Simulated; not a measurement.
# Atoms in ScAs

ScAs, hexagonal, space group P6₃/mmc (No. 194), with a = 3.999 Å and c = 5.913 Å. Cell and atoms were relaxed with PBE.

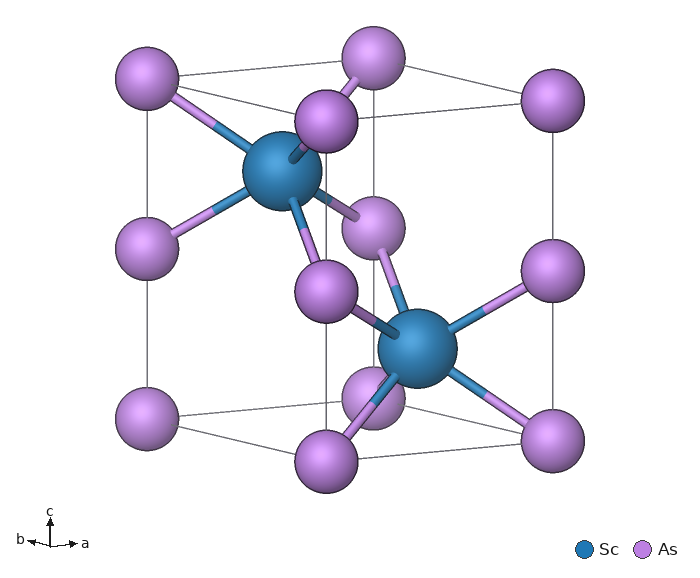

The frame is the conventional cell.

Each Sc has six As neighbours, 2.74 Å away, at the corners of a trigonal prism. The ScAs₆ trigonal prisms share edges and corners with one another. Each As is bound to six Sc. Taken together, the bonds run through the whole crystal in three dimensions.

With 2 formula units in a cell of 81.9 Å³ the density is 4.86 g/cm³. The structure was constructed for the calculation and doesn't come from an experiment.

Run time: 4 min on 4 threads of Arm Neoverse V2, shared host (cell relaxation, PBE, ScAs, 4 atoms, k-mesh 12×12×6, cutoff 420 eV).
